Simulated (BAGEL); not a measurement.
# Si2H5ClO (SMILES O[SiH2][SiH2]Cl): levels of theory compared

Aim: a comparison of 4 runs (B3LYP/6-31G*, B3LYP/def2-SVP, PBE0/def2-SVP, RI-MP2/def2-SVP) of Si2H5ClO. 

The results are computed with BAGEL 1.2.2.

1 further run of the same task is left out (it didn't finish).

### Step 1. Starting point

Si2H5ClO: 9 atoms, total charge 0, spin state singlet. As SMILES, `O[SiH2][SiH2]Cl`. Geometry: relaxed at PBE0-D4/def2-TZVP. This is one conformer, not always the lowest.

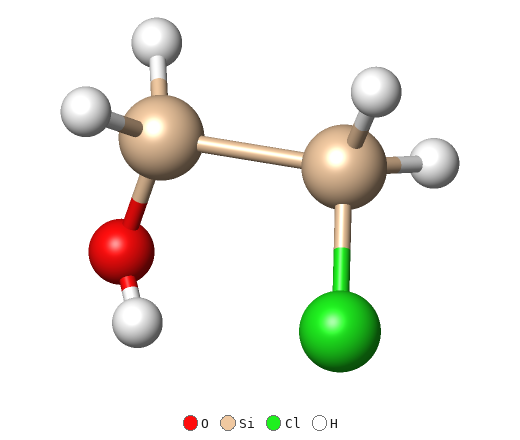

Viewed from a chosen angle; oxygen red, silicon light orange, chlorine green, hydrogen white.

### Step 2. A single-point energy at B3LYP/6-31G(d) (density fitting with qzvpp-jkfit, spherical functions) (run 1)

input.json reads:

```json
{ "bagel": [

{
  "title": "molecule",
  "basis": "6-31gs.json",
  "df_basis": "qzvpp-jkfit",
  "angstrom": true,
  "geometry": [
    { "atom": "O", "xyz": [      -1.940600,       0.469000,      -0.094400 ] },
    { "atom": "Si", "xyz": [      -0.430800,       0.947000,       0.365300 ] },
    { "atom": "Si", "xyz": [       1.118900,      -0.645500,      -0.395400 ] },
    { "atom": "Cl", "xyz": [       0.206900,      -2.468800,       0.006900 ] },
    { "atom": "H", "xyz": [      -2.152000,      -0.459100,       0.028600 ] },
    { "atom": "H", "xyz": [      -0.204500,       2.284700,      -0.234700 ] },
    { "atom": "H", "xyz": [      -0.300400,       1.050600,       1.846400 ] },
    { "atom": "H", "xyz": [       1.369800,      -0.599200,      -1.858100 ] },
    { "atom": "H", "xyz": [       2.421200,      -0.625100,       0.318400 ] }
  ]
},

{ "title": "ks", "xc_func": "b3lyp" },

{ "title": "print", "file": "orbitals.molden", "orbitals": true }

]}
```

The basis set 6-31G* is read from a file made from the Basis Set Exchange's data (not shown).

Command:

```console
$ BAGEL_NUM_THREADS=1 BAGEL input.json > input.out
```

Output:

```text
* using 1 threads per process

  ===============================================================
  ===============================================================

  *** Geometry ***

  { "atom" : "O", "xyz" : [     -3.667203,      0.886282,     -0.178390 ] },
  { "atom" : "Si", "xyz" : [     -0.814094,      1.789571,      0.690317 ] },
  { "atom" : "Si", "xyz" : [      2.114415,     -1.219818,     -0.747198 ] },
  { "atom" : "Cl", "xyz" : [      0.390984,     -4.665356,      0.013039 ] },
  { "atom" : "H", "xyz" : [     -4.066691,     -0.867573,      0.054046 ] },
  { "atom" : "H", "xyz" : [     -0.386449,      4.317457,     -0.443519 ] },
  { "atom" : "H", "xyz" : [     -0.567674,      1.985346,      3.489190 ] },
  { "atom" : "H", "xyz" : [      2.588547,     -1.132324,     -3.511300 ] },
  { "atom" : "H", "xyz" : [      4.575405,     -1.181268,      0.601689 ] },

  Number of auxiliary basis functions:      551

  Since a DF basis is specified, we compute 2- and 3-index integrals:
    o Being stored without compression. Storage requirement is 0.027 GB

  Number of basis functions:       78
  Number of electrons      :       58

    * METHOD: MOLECULE                             0.33

  *** Kohn-Sham DFT ***

    * Removing 16624 points whose weight is below 1.00e-10
    * Grid points: 117530

  === Nuclear Repulsion ===
   273.9063606204

       - DIIS with orbital gradients will be used.

  === KS iteration (b3lyp / 6-31gs.json) ===
      0      -1088.15119338          0.12986444           0.52
      1      -1089.33334609          0.10795702           0.50
      2      -1045.30050092          0.10646285           0.45
      3      -1083.67077541          0.14137323           0.46
      4      -1110.60749206          0.07982316           0.46
      5      -1116.90642400          0.03123926           0.46
      6      -1117.29883485          0.01650255           0.48
      7      -1117.42121443          0.00874407           0.50
      8      -1117.47887103          0.00119108           0.45
      9      -1117.47964066          0.00034108           0.45
     10      -1117.47969372          0.00009274           0.46
     11      -1117.47970099          0.00002614           0.45
     12      -1117.47970165          0.00000753           0.45
     13      -1117.47970168          0.00000260           0.46
     14      -1117.47970168          0.00000050           0.45
     15      -1117.47970169          0.00000012           0.45
     16      -1117.47970169          0.00000002           0.46
     17      -1117.47970169          0.00000001           0.45
     18      -1117.47970169          0.00000001           0.46
    * SCF iteration converged.

    * Permanent dipole moment:
           (   -0.330842,    -0.258226,    -0.052818) a.u.

    * METHOD: KS                                   9.44

    * METHOD: PRINT                                0.01

  ===============================================================
```

It took 10 s on 1 thread of Intel Xeon Platinum 8488C (Sapphire Rapids), shared host; peak memory 0.48 GiB.

### Step 3. A single-point energy at B3LYP/def2-SVP (density fitting with qzvpp-jkfit) (run 2)

job.json reads:

```json
{ "bagel" : [

{
  "title" : "molecule",
  "basis" : "svp",
  "df_basis" : "qzvpp-jkfit",
  "angstrom" : true,
  "geometry" : [
    { "atom" : "O", "xyz" : [   -1.940600,    0.469000,   -0.094400 ] },
    { "atom" : "Si", "xyz" : [   -0.430800,    0.947000,    0.365300 ] },
    { "atom" : "Si", "xyz" : [    1.118900,   -0.645500,   -0.395400 ] },
    { "atom" : "Cl", "xyz" : [    0.206900,   -2.468800,    0.006900 ] },
    { "atom" : "H", "xyz" : [   -2.152000,   -0.459100,    0.028600 ] },
    { "atom" : "H", "xyz" : [   -0.204500,    2.284700,   -0.234700 ] },
    { "atom" : "H", "xyz" : [   -0.300400,    1.050600,    1.846400 ] },
    { "atom" : "H", "xyz" : [    1.369800,   -0.599200,   -1.858100 ] },
    { "atom" : "H", "xyz" : [    2.421200,   -0.625100,    0.318400 ] }
  ]
},
{
  "title" : "ks",
  "xc_func" : "b3lyp"
},
{
  "title" : "print",
  "file" : "orbitals.molden",
  "orbitals" : true
}

]}
```

Command:

```console
$ BAGEL_NUM_THREADS=1 BAGEL job.json > job.out
```

Output:

```text
* using 1 threads per process

  ===============================================================
  ===============================================================

  *** Geometry ***

  { "atom" : "O", "xyz" : [     -3.667203,      0.886282,     -0.178390 ] },
  { "atom" : "Si", "xyz" : [     -0.814094,      1.789571,      0.690317 ] },
  { "atom" : "Si", "xyz" : [      2.114415,     -1.219818,     -0.747198 ] },
  { "atom" : "Cl", "xyz" : [      0.390984,     -4.665356,      0.013039 ] },
  { "atom" : "H", "xyz" : [     -4.066691,     -0.867573,      0.054046 ] },
  { "atom" : "H", "xyz" : [     -0.386449,      4.317457,     -0.443519 ] },
  { "atom" : "H", "xyz" : [     -0.567674,      1.985346,      3.489190 ] },
  { "atom" : "H", "xyz" : [      2.588547,     -1.132324,     -3.511300 ] },
  { "atom" : "H", "xyz" : [      4.575405,     -1.181268,      0.601689 ] },

  Number of auxiliary basis functions:      551

  Since a DF basis is specified, we compute 2- and 3-index integrals:
    o Being stored without compression. Storage requirement is 0.038 GB

  Number of basis functions:       93
  Number of electrons      :       58

    * METHOD: MOLECULE                             0.31

  *** Kohn-Sham DFT ***

    * Removing 16624 points whose weight is below 1.00e-10
    * Grid points: 117530

  === Nuclear Repulsion ===
   273.9063606204

       - DIIS with orbital gradients will be used.

  === KS iteration (b3lyp / svp) ===
      0      -1090.48281891          0.11258374           0.89
      1      -1087.53497531          0.11131010           0.57
      2      -1043.86517955          0.09835037           0.60
      3      -1076.97104228          0.14668631           0.61
      4      -1101.89017171          0.09062050           0.59
      5      -1116.46604974          0.03181948           0.58
      6      -1116.92870741          0.01829664           0.61
      7      -1117.10203747          0.00811750           0.54
      8      -1117.15576278          0.00103772           0.57
      9      -1117.15648612          0.00041246           0.55
     10      -1117.15661128          0.00008597           0.54
     11      -1117.15661737          0.00003267           0.55
     12      -1117.15661819          0.00000586           0.55
     13      -1117.15661821          0.00000166           0.55
     14      -1117.15661822          0.00000064           0.55
     15      -1117.15661822          0.00000017           0.54
     16      -1117.15661822          0.00000004           0.54
     17      -1117.15661822          0.00000001           0.55
     18      -1117.15661822          0.00000001           0.55
    * SCF iteration converged.

    * Permanent dipole moment:
           (   -0.255434,    -0.090342,    -0.052869) a.u.

    * METHOD: KS                                  11.71

    * METHOD: PRINT                                0.01

  ===============================================================
```

It took 12 s on 1 thread of Intel Xeon Platinum 8488C (Sapphire Rapids), shared host; peak memory 0.54 GiB.

### Step 4. A single-point energy at PBE0/def2-SVP (density fitting with qzvpp-jkfit) (run 3)

Changes to input.json since step 2:

```diff
@@ -4,3 +4,3 @@
   "title": "molecule",
-  "basis": "6-31gs.json",
+  "basis": "svp",
   "df_basis": "qzvpp-jkfit",
@@ -20,5 +20,12 @@
 
-{ "title": "ks", "xc_func": "b3lyp" },
+{
+  "title": "ks",
+  "xc_func": "pbe0"
+},
 
-{ "title": "print", "file": "orbitals.molden", "orbitals": true }
+{
+  "title": "print",
+  "file": "orbitals.molden",
+  "orbitals": true
+}
```

Command:

```console
$ BAGEL_NUM_THREADS=1 BAGEL input.json > input.out
```

Output:

```text
* using 1 threads per process

  ===============================================================
  ===============================================================

  *** Geometry ***

  { "atom" : "O", "xyz" : [     -3.667203,      0.886282,     -0.178390 ] },
  { "atom" : "Si", "xyz" : [     -0.814094,      1.789571,      0.690317 ] },
  { "atom" : "Si", "xyz" : [      2.114415,     -1.219818,     -0.747198 ] },
  { "atom" : "Cl", "xyz" : [      0.390984,     -4.665356,      0.013039 ] },
  { "atom" : "H", "xyz" : [     -4.066691,     -0.867573,      0.054046 ] },
  { "atom" : "H", "xyz" : [     -0.386449,      4.317457,     -0.443519 ] },
  { "atom" : "H", "xyz" : [     -0.567674,      1.985346,      3.489190 ] },
  { "atom" : "H", "xyz" : [      2.588547,     -1.132324,     -3.511300 ] },
  { "atom" : "H", "xyz" : [      4.575405,     -1.181268,      0.601689 ] },

  Number of auxiliary basis functions:      551

  Since a DF basis is specified, we compute 2- and 3-index integrals:
    o Being stored without compression. Storage requirement is 0.038 GB

  Number of basis functions:       93
  Number of electrons      :       58

    * METHOD: MOLECULE                             0.32

  *** Kohn-Sham DFT ***

    * Removing 16624 points whose weight is below 1.00e-10
    * Grid points: 117530

  === Nuclear Repulsion ===
   273.9063606204

       - DIIS with orbital gradients will be used.

  === KS iteration (pbe0 / svp) ===
      0      -1089.98883723          0.11240668           0.63
      1      -1087.28963300          0.11160574           0.54
      2      -1043.34263437          0.10004634           0.57
      3      -1079.03424456          0.14286790           0.58
      4      -1102.48457770          0.08831429           0.54
      5      -1115.97341587          0.03079259           0.58
      6      -1116.43517172          0.01664499           0.54
      7      -1116.58590854          0.00699130           0.54
      8      -1116.62344413          0.00092670           0.54
      9      -1116.62400924          0.00034092           0.54
     10      -1116.62410075          0.00006226           0.54
     11      -1116.62410349          0.00002694           0.55
     12      -1116.62410402          0.00000395           0.53
     13      -1116.62410403          0.00000108           0.53
     14      -1116.62410403          0.00000041           0.53
     15      -1116.62410403          0.00000014           0.54
     16      -1116.62410403          0.00000005           0.55
     17      -1116.62410403          0.00000001           0.54
     18      -1116.62410403          0.00000001           0.53
    * SCF iteration converged.

    * Permanent dipole moment:
           (   -0.275944,    -0.121218,    -0.051221) a.u.

    * METHOD: KS                                  11.12

    * METHOD: PRINT                                0.01

  ===============================================================
```

It took 12 s on 1 thread of Intel Xeon Platinum 8488C (Sapphire Rapids), shared host; peak memory 0.54 GiB.

### Step 5. A single-point energy at RI-MP2/def2-SVP (density fitting with qzvpp-jkfit) (run 4)

mp2.json reads:

```json
{ "bagel" : [

{
  "title" : "molecule",
  "basis" : "svp",
  "df_basis" : "qzvpp-jkfit",
  "angstrom" : true,
  "geometry" : [
    { "atom" : "O", "xyz" : [   -1.940600,    0.469000,   -0.094400 ] },
    { "atom" : "Si", "xyz" : [   -0.430800,    0.947000,    0.365300 ] },
    { "atom" : "Si", "xyz" : [    1.118900,   -0.645500,   -0.395400 ] },
    { "atom" : "Cl", "xyz" : [    0.206900,   -2.468800,    0.006900 ] },
    { "atom" : "H", "xyz" : [   -2.152000,   -0.459100,    0.028600 ] },
    { "atom" : "H", "xyz" : [   -0.204500,    2.284700,   -0.234700 ] },
    { "atom" : "H", "xyz" : [   -0.300400,    1.050600,    1.846400 ] },
    { "atom" : "H", "xyz" : [    1.369800,   -0.599200,   -1.858100 ] },
    { "atom" : "H", "xyz" : [    2.421200,   -0.625100,    0.318400 ] }
  ]
},
{
  "title" : "hf"
},
{
  "title" : "mp2",
  "ncore" : 16
}

]}
```

Command:

```console
$ BAGEL_NUM_THREADS=1 BAGEL mp2.json > mp2.out
```

Output:

```text
* using 1 threads per process

  ===============================================================
  ===============================================================

  *** Geometry ***

  { "atom" : "O", "xyz" : [     -3.667203,      0.886282,     -0.178390 ] },
  { "atom" : "Si", "xyz" : [     -0.814094,      1.789571,      0.690317 ] },
  { "atom" : "Si", "xyz" : [      2.114415,     -1.219818,     -0.747198 ] },
  { "atom" : "Cl", "xyz" : [      0.390984,     -4.665356,      0.013039 ] },
  { "atom" : "H", "xyz" : [     -4.066691,     -0.867573,      0.054046 ] },
  { "atom" : "H", "xyz" : [     -0.386449,      4.317457,     -0.443519 ] },
  { "atom" : "H", "xyz" : [     -0.567674,      1.985346,      3.489190 ] },
  { "atom" : "H", "xyz" : [      2.588547,     -1.132324,     -3.511300 ] },
  { "atom" : "H", "xyz" : [      4.575405,     -1.181268,      0.601689 ] },

  Number of auxiliary basis functions:      551

  Since a DF basis is specified, we compute 2- and 3-index integrals:
    o Being stored without compression. Storage requirement is 0.038 GB

  Number of basis functions:       93
  Number of electrons      :       58

    * METHOD: MOLECULE                             0.30

  *** RHF ***

  === Nuclear Repulsion ===
   273.9063606204

      * DIIS with orbital gradients will be used.

  === RHF iteration (svp) ===
      0      -1114.65027345          0.01603441           0.12
      1      -1114.76626733          0.01059429           0.11
      2      -1114.83079305          0.00119582           0.11
      3      -1114.83223444          0.00025477           0.15
      4      -1114.83229910          0.00005613           0.12
      5      -1114.83230252          0.00001014           0.11
      6      -1114.83230267          0.00000225           0.11
      7      -1114.83230268          0.00000063           0.11
      8      -1114.83230268          0.00000017           0.11
      9      -1114.83230268          0.00000005           0.11
     10      -1114.83230268          0.00000002           0.11
     11      -1114.83230268          0.00000001           0.11
    * SCF iteration converged.

    * Permanent dipole moment:
           (   -0.411415,    -0.177571,    -0.066272) a.u.

    * METHOD: HF                                   1.63

  *** RHF ***

  === Nuclear Repulsion ===
   273.9063606204

      * DIIS with orbital gradients will be used.

  === RHF iteration (svp) ===
      0      -1114.83230268          0.00000000           0.12
    * SCF iteration converged.

    * Permanent dipole moment:
           (   -0.411415,    -0.177571,    -0.066272) a.u.

  === DF-MP2 calculation ===

    * freezing 16 orbitals
    * 3-index integral transformation done
    * assembly done

      MP2 correlation energy:   -0.5140965277      0.05

      MP2 total energy:       -1115.3463992062

    * METHOD: MP2                                  0.29

  ===============================================================
```

Wall time 2.5 s (1 thread of Intel Xeon Platinum 8488C (Sapphire Rapids), shared host); peak memory 0.16 GiB.

### Step 6. All runs side by side

```
run                                                                 level  frozen core orbitals   energy (Eh)  dipole moment (D)  HOMO energy (eV)  LUMO energy (eV)  wall time
  1  B3LYP/6-31G* (density fitting with qzvpp-jkfit, spherical functions)                     –  -1117.479702               1.08             -7.64             -1.00       10 s
  2                     B3LYP/def2-SVP (density fitting with qzvpp-jkfit)                     –  -1117.156618               0.70             -7.59             -0.77       12 s
  3                      PBE0/def2-SVP (density fitting with qzvpp-jkfit)                     –  -1116.624104               0.78             -7.86             -0.68       12 s
  4                    RI-MP2/def2-SVP (density fitting with qzvpp-jkfit)                    16  -1115.346399                  –                 –                 –      2.5 s
```

### Step 7. What came out

| quantity | value |
| --- | --- |
| run 4: total energy | -1115.34640 Eh |
| run 4: correlation energy (16 core orbitals frozen) | -514.1 mEh |

In words: Over runs 1, 2, 3 the dipole moment (its size) runs from 0.70 D (B3LYP/def2-SVP) to 1.08 D (B3LYP/6-31G*). Over runs 1, 2, 3 the HOMO–LUMO gap runs from 6.63 eV (B3LYP/6-31G*) to 7.18 eV (PBE0/def2-SVP). The two ends differ in method and basis. Totals of different functionals can't be ranked against each other. All runs together took 37 s, the longest 12 s.
